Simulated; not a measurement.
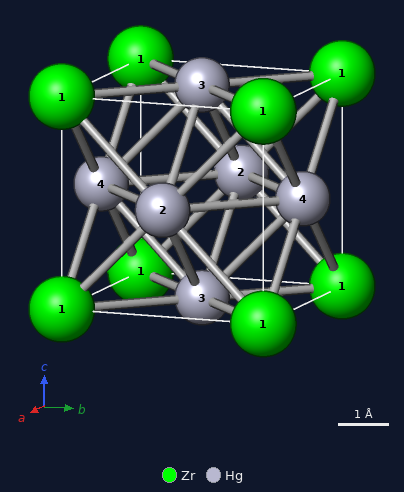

Fig. 1: The input geometry (ball-and-stick view of the cell of the calculation, seen slightly off an axis; atoms are numbered from 1 in the order of the input). An atom can appear more than once, as a periodic image. Near neighbours in the periodic cell (some may lie outside the picture): Zr has 12 Hg at 3.09 Å; Hg has 8 Hg at 3.09 Å and 4 Zr at 3.09 Å.

**Single-point calculation, with input and output: ZrHg3**

System: ZrHg3 (4 atoms in the cell).
Method: DFT, PBEsol, plane waves, PAW, no spin polarisation.

The structure was built on a prototype by a generator; it need not be a known phase. Figures and captions count atoms from 1; the log counts them from 0 in places.

**What the program printed**
```
Engine: dft, aarch64-unknown-linux-gnu
Pseudopotentials: kind: paw
Pseudopotential: Zr, paw, valence charge 12, recommended cutoff 420 eV (normal), Zr.paw
Pseudopotential: Hg, paw, valence charge 20, recommended cutoff 420 eV (normal), Hg.paw
Functional definition: PBEsol
  exchange = pbesol_x
  correlation = pbesol_c
Crystal: 4 atoms, lattice volume = 83.179 Å³
Basis set: ecut = 549.6700021689576 eV, 2469 PW (Γ), exchange–correlation on 72×72×72 points (8 copies of the dense FFT grid, shifted against one another)
Bands: 44, of which v1, the nominal top of the filled ones, is band 36 counted from 1 (35 counted from 0)
Symmetry: 48 space group operations
Space group: Pm-3m (ITA 221), of the structure as read, at distance tolerance 4.4e-5 Å
k-points: 35 of 512
Non-local potential: Zr, projectors of the file, l = 0: 3, l = 1: 2, l = 2: 2, l = 3: 2
Non-local potential: Hg, projectors of the file, l = 0: 3, l = 1: 2, l = 2: 2, l = 3: 1
PAW form: soft (Blöchl's): semilocal exchange-correlation on the pseudo side does not see the compensation charge
PAW frozen core: Zr, regenerated for the run's functional, and the local potential with it (the file was generated under x = pbe(κ = 0.804, μ = 0.2195149727645171), c = pbe(β = 0.06672455060314922))
PAW frozen core: Hg, regenerated for the run's functional, and the local potential with it (the file was generated under x = pbe(κ = 0.804, μ = 0.2195149727645171), c = pbe(β = 0.06672455060314922))
PAW one-centre angular grid: Zr, 590 points (default); XC on 64 Gauss nodes
PAW one-centre angular grid: Hg, 590 points (default); XC on 64 Gauss nodes
Initial density: superposition of atomic densities (neutral atoms: chi_scale 0, normalization atom), corrected by the library's trained network
Initial wavefunctions: pseudopotential atomic-orbital guess
Functional: x = pbesol(κ = 0.804, μ = 0.12345679012345678), c = pbesol(β = 0.046)
SCF iter   1: F=—  HF=-45133.491483 eV  |F-HF|=—  |Δ(HF+E_count)|=         —  Δρ=6.03e-3  dr2=6.92e-2  ethr=1.77e-3  ⟨swp⟩=6.4  Hψ=5341  notcnv=0  defer=12
preconditioner: auto → Kerker (q_TF=auto, 2.663 Å⁻¹)  [metal: Δε(μ)=0.028 eV  Ē_g=12.483 eV  σ=0.050 eV  W_gap=0.31  n_scr=26 (ndim 8)  ℏωp=27.6 eV  f_vac=0.000  D(μ)=4.70/eV (n_scr^D=32)]
SCF iter   2: F=—  HF=-45133.480555 eV  |F-HF|=—  |Δ(HF+E_count)|=   1.09e-2  Δρ=2.72e-3  dr2=1.54e-2  ethr=9.62e-5  ⟨swp⟩=2.0  Hψ=1962  notcnv=0  defer=42
SCF iter   3: F=—  HF=-45133.477416 eV  |F-HF|=—  |Δ(HF+E_count)|=   3.14e-3  Δρ=6.88e-4  dr2=8.87e-4  ethr=2.14e-5  ⟨swp⟩=2.0  Hψ=1844  notcnv=0  defer=42
SCF iter   4: F=—  HF=-45133.477170 eV  |F-HF|=—  |Δ(HF+E_count)|=   2.46e-4  Δρ=2.14e-4  dr2=1.07e-4  ethr=1.23e-6  ⟨swp⟩=2.0  Hψ=2281  notcnv=0  defer=42
SCF iter   5: F=—  HF=-45133.477154 eV  |F-HF|=—  |Δ(HF+E_count)|=   1.65e-5  Δρ=8.82e-5  dr2=8.25e-6  ethr=1.48e-7  ⟨swp⟩=2.1  Hψ=2135  notcnv=0  defer=42
SCF iter   6: F=—  HF=-45133.477147 eV  |F-HF|=—  |Δ(HF+E_count)|=   6.33e-6  Δρ=2.43e-5  dr2=7.12e-7  ethr=1.15e-8  ⟨swp⟩=2.6  Hψ=2471  notcnv=0  defer=42
SCF iter   7: F=-45133.477147 eV  HF=-45133.477147 eV  |F-HF|=7.79e-10  |Δ(HF+E_count)|=   4.37e-9  Δρ=5.96e-6  dr2=2.82e-8  ethr=1.39e-10  ⟨swp⟩=12.4  Hψ=9440  notcnv=0
SCF 1 converged in 7 iterations: F = -45133.477147 eV  dr2 = 2.82e-8
  greatest PAW one-centre occupation: 1.000 electrons in one spin orbital (limit 2), on the Hg atom at site 1 (counted from 0), in its partial waves of l = 0
```

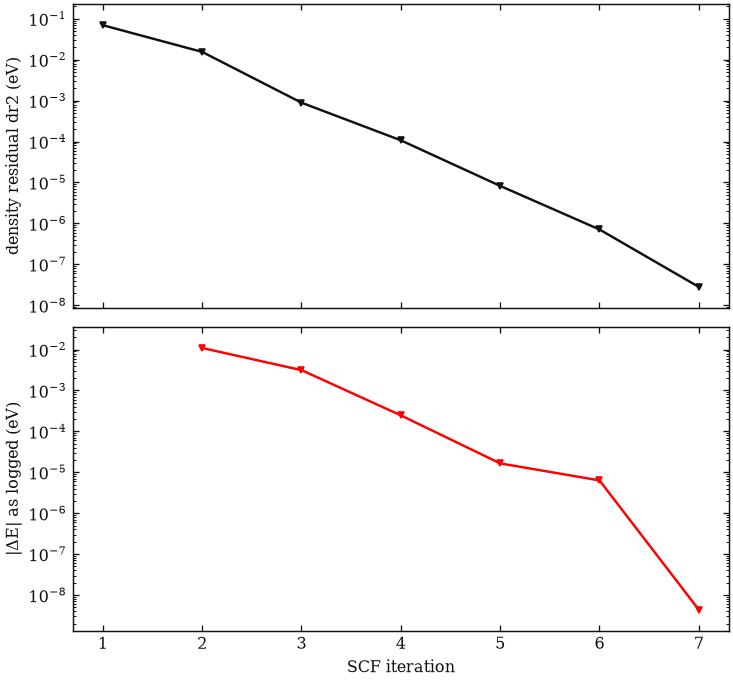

Fig. 2: Convergence of the self-consistent field: density residual dr2 and size of the energy change against the SCF iteration. The residual falls at every step.

```
SCF converged after 7 iterations
Free energy (F): -45133.477147 eV
Harris-Foulkes:  -45133.477147 eV  (|F-HF|=7.79e-10)
Internal energy: -45133.470759 eV  (E = F + TS)
E sigma→0 (E₀):  -45133.473953 eV
Entropy (-TS):   -0.006388 eV (-1.597 meV/atom)
Fermi energy:    16.987770 eV
--- Per-component energies (eV) ---
  E_band       = -1116.365454
  E_kinetic    = 2145.952250
  E_local      = -7794.617125  (includes V_loc(G=0)·N_el)
  E_nonlocal   = 304.867361
  E_hartree    = 3307.374995
  E_xc         = -820.609071
  E_vxc        = -979.935686  (∫ρ·V_xc dr)
  E_paw        = -32298.567732  (= ΣΔE_a)
  E_vpaw       = -1407.382994  (= ΣTr[D̂ρ^β])
  E_aug_tail   = 0.000997  (compensation charges beyond the density's cutoff)
  E_ewald      = -9979.024107
  E_core_change = 1.151674  (= ΣΔE_core)
  E_smearing   = -0.006388  (= −TS)
  E_closure    = 0.000000  (closes the sum)
  Σ components = -45133.477147   (vs F -45133.477147, Δ=0.00e0)
--- Forces (eV/Å), atoms counted from 1 ---
  atom   1  Zr    -0.00000000    -0.00000000     0.00000000
  atom   2  Hg     0.00000000    -0.00000000     0.00000000
  atom   3  Hg    -0.00000000     0.00000000     0.00000000
  atom   4  Hg     0.00000000    -0.00000000     0.00000000
  max |Σ_I F_I| component: 6.99e-29 eV/Å
--- Stress (GPa, compression-positive) ---
       -0.271092      -0.000000       0.000000
       -0.000000      -0.271092      -0.000000
        0.000000       0.000000      -0.271092
  P = ⅓ Tr σ = -0.2711 GPa (-2.711 kbar)
--- Band table (eV; the first three rows and the last of 35) ---
  k-point 0: bands = ["-98.1489", "-98.1465", "-98.1465", "-46.5438", "-46.5438", "-46.5438", "-46.5273", "-46.5273", "-46.5273", "-46.4912", "-46.4912", "-46.4912", "-32.2008", "-10.2384", "-10.2384", "-10.2384", "7.4403", "8.5955", "8.7083", "8.7083", "8.7083", "8.8236", "8.8236", "9.9911", "9.9911", "9.9911", "10.6420", "10.6420", "11.0683", "11.2977", "11.2977", "11.2977", "16.1059", "16.1059", "17.0415", "17.0415", "17.0415", "19.1931", "19.1931", "19.1931", "21.2473", "21.2473", "23.2663", "23.7253"]
  k-point 1: bands = ["-98.1488", "-98.1466", "-98.1465", "-46.5430", "-46.5430", "-46.5425", "-46.5275", "-46.5275", "-46.5273", "-46.4925", "-46.4918", "-46.4918", "-32.2006", "-10.2432", "-10.2387", "-10.2387", "7.5888", "8.6646", "8.7383", "8.7733", "8.7733", "8.8664", "8.9061", "9.9561", "10.0087", "10.0087", "10.5864", "10.6453", "11.0128", "11.1522", "11.1522", "11.2978", "14.9388", "16.1529", "16.9990", "16.9990", "17.7065", "19.1711", "19.3158", "19.3158", "20.4579", "21.5823", "23.6777", "23.9272"]
  k-point 2: bands = ["-98.1486", "-98.1468", "-98.1465", "-46.5408", "-46.5408", "-46.5390", "-46.5281", "-46.5281", "-46.5273", "-46.4962", "-46.4933", "-46.4933", "-32.2002", "-10.2548", "-10.2395", "-10.2395", "8.0038", "8.8189", "8.8513", "8.9633", "8.9633", "8.9936", "9.1341", "9.8633", "10.0449", "10.0449", "10.4387", "10.6439", "10.7913", "10.7913", "10.8598", "11.2981", "13.3075", "16.3052", "16.8159", "16.8159", "18.1673", "19.1191", "19.2059", "19.8145", "19.8145", "21.9676", "23.9211", "23.9211"]
  k-point 34: bands = ["-98.1473", "-98.1473", "-98.1473", "-46.5479", "-46.5479", "-46.5479", "-46.5382", "-46.5121", "-46.5121", "-46.5121", "-46.4849", "-46.4849", "-32.1987", "-10.2569", "-10.2569", "-10.2569", "8.5683", "8.5683", "8.5683", "8.7402", "9.5619", "9.5619", "9.5619", "10.0631", "10.0631", "10.0631", "10.2358", "10.2358", "11.1110", "11.1110", "11.1110", "14.3399", "14.3399", "14.3399", "14.7680", "15.7320", "15.7320", "15.7320", "19.2603", "19.2603", "21.1157", "21.1157", "21.1157", "21.6013"]
```

**File rho_z.tsv**
```
# z_ang	rho[e/angstrom^3]
# format = dft-planar-average/11
# lattice	4.365200707	0.000000000	0.000000000
# lattice	0.000000000	4.365200707	0.000000000
# lattice	0.000000000	0.000000000	4.365200707
# sites	4
# site	40	0.000000000	0.000000000	0.000000000
# site	80	0.000000000	2.182600353	2.182600353
# site	80	2.182600353	2.182600353	0.000000000
# site	80	2.182600353	0.000000000	2.182600353
0.000000	1.418894e0
0.121256	1.372174e0
0.242511	1.238927e0
0.363767	1.040583e0
0.485022	8.116739e-1
0.606278	5.932892e-1
0.727533	4.198561e-1
0.848789	3.083083e-1
0.970045	2.546541e-1
1.091300	2.437883e-1
1.212556	2.674882e-1
1.333811	3.376197e-1
1.455067	4.795593e-1
1.576322	7.043531e-1
1.697578	9.990442e-1
1.818834	1.328379e0
1.940089	1.637625e0
2.061345	1.861952e0
2.182600	1.944344e0
2.303856	1.861952e0
2.425112	1.637625e0
2.546367	1.328379e0
2.667623	9.990442e-1
2.788878	7.043531e-1
2.910134	4.795593e-1
3.031389	3.376197e-1
3.152645	2.674882e-1
3.273901	2.437883e-1
3.395156	2.546541e-1
3.516412	3.083083e-1
3.637667	4.198561e-1
3.758923	5.932892e-1
3.880178	8.116739e-1
4.001434	1.040583e0
4.122690	1.238927e0
4.243945	1.372174e0
```

**File v_z.tsv**
```
# z_ang	v_es[eV]	v_tot[eV]
# format = dft-planar-average/11
# xc	pbesol
# density_cutoff_ev	2198.6800086758303
# datasets	Zr=:simpson_from_first_knot:soft:shift=-755746	Hg=:simpson_from_first_knot:soft:shift=-1128775
# lattice	4.365200707	0.000000000	0.000000000
# lattice	0.000000000	4.365200707	0.000000000
# lattice	0.000000000	0.000000000	4.365200707
# sites	4
# site	40	0.000000000	0.000000000	0.000000000
# site	80	0.000000000	2.182600353	2.182600353
# site	80	2.182600353	2.182600353	0.000000000
# site	80	2.182600353	0.000000000	2.182600353
0.000000	2.215099e0	-1.122786e1
0.121256	2.552503e0	-1.080160e1
0.242511	3.545651e0	-9.543337e0
0.363767	5.139208e0	-7.522366e0
0.485022	7.227096e0	-4.884031e0
0.606278	9.615573e0	-1.885224e0
0.727533	1.199573e1	1.087764e0
0.848789	1.398577e1	3.579276e0
0.970045	1.528323e1	5.210397e0
1.091300	1.580465e1	5.824074e0
1.212556	1.551281e1	5.353588e0
1.333811	1.432861e1	3.760625e0
1.455067	1.244301e1	1.320745e0
1.576322	1.029561e1	-1.459828e0
1.697578	8.301694e0	-4.106542e0
1.818834	6.707492e0	-6.300857e0
1.940089	5.594335e0	-7.893170e0
2.061345	4.951105e0	-8.842894e0
2.182600	4.742103e0	-9.157280e0
2.303856	4.951105e0	-8.842894e0
2.425112	5.594335e0	-7.893170e0
2.546367	6.707492e0	-6.300857e0
2.667623	8.301694e0	-4.106542e0
2.788878	1.029561e1	-1.459828e0
2.910134	1.244301e1	1.320745e0
3.031389	1.432861e1	3.760625e0
3.152645	1.551281e1	5.353588e0
3.273901	1.580465e1	5.824074e0
3.395156	1.528323e1	5.210397e0
3.516412	1.398577e1	3.579276e0
3.637667	1.199573e1	1.087764e0
3.758923	9.615573e0	-1.885224e0
3.880178	7.227096e0	-4.884031e0
4.001434	5.139208e0	-7.522366e0
4.122690	3.545651e0	-9.543337e0
4.243945	2.552503e0	-1.080160e1
```

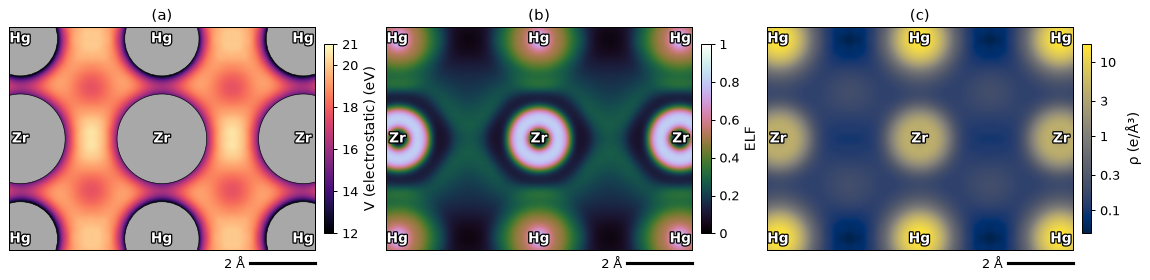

Fig. 3: (a) electrostatic potential energy of an electron; (b) electron localisation function; (c) valence pseudo-density on the (101) plane of the conventional cell. Grey discs, where drawn, cover atomic cores. Atoms in the plane: Zr and Hg. Zr–Hg (3.09 Å): ρ is about 0.2 e/Å³ halfway; the ELF is about 0.25 at the midpoint (no shared electron pair). Away from the nuclei the density in this plane falls to 0.05 e/Å³ at its lowest. The strong features right at Zr and Hg lie inside the PAW spheres (semicore, d or f shells) and say nothing about bonding. Outside the cores the potential energy rises away from the atoms and is highest about 2.1 Å from the nearest atoms; outside the discs it spans about 8 eV, and its zero is arbitrary. The fields are those of the smooth PAW valence density.

The run was set up as follows.

**The input**
```yaml
crystal:
  lattice:
    - [4.365200707, 0.0, 0.0]
    - [0.0, 4.365200707, 0.0]
    - [0.0, 0.0, 4.365200707]
  atoms:
    - { symbol: Zr, position: [0.0, 0.0, 0.0] }
    - { symbol: Hg, position: [0.0, 0.5, 0.5] }
    - { symbol: Hg, position: [0.5, 0.5, 0.0] }
    - { symbol: Hg, position: [0.5, 0.0, 0.5] }
basis:
  ecutwfc: "40.4 Ry"
  ecutrho_ratio: 4
kpoints:
  mp_grid: { grid: [8, 8, 8] }
hamiltonian:
  xc: pbesol
scf:
  occupations: { method: gaussian, width: 0.05 }
output:
  forces: true
  stress: true
  write_density: true
  write_potential: true
  elf: true
  volumetric_format: npy
```

Run as:
```bash
dft run input.yaml --threads 4 --pin off --max-ram 9216MiB --backend cpu --events-out ev --progress --plain --runs-dir out
```

**Summary**

| quantity | value |
| --- | --- |
| outcome | converged |
| space group (tolerance 0.01 Å) | Pm-3m (221) |
| electrons treated | 72 |
| free energy | −45133.4771 eV |
| Fermi energy | 16.988 eV |
| pressure | −0.27 GPa |
| largest force (length of the vector) | under 0.001 eV/Å |
| hardware | 4 threads of Arm Neoverse V1, 24 GiB of memory available, shared host |
| wall time | 4.4 s (CPU time 16 s) |
| peak memory | 0.52 GiB |

Settings chosen away from the usual ones: basis.ecutwfc = "40.4 Ry". Spin–orbit coupling is left out, which matters for Hg.
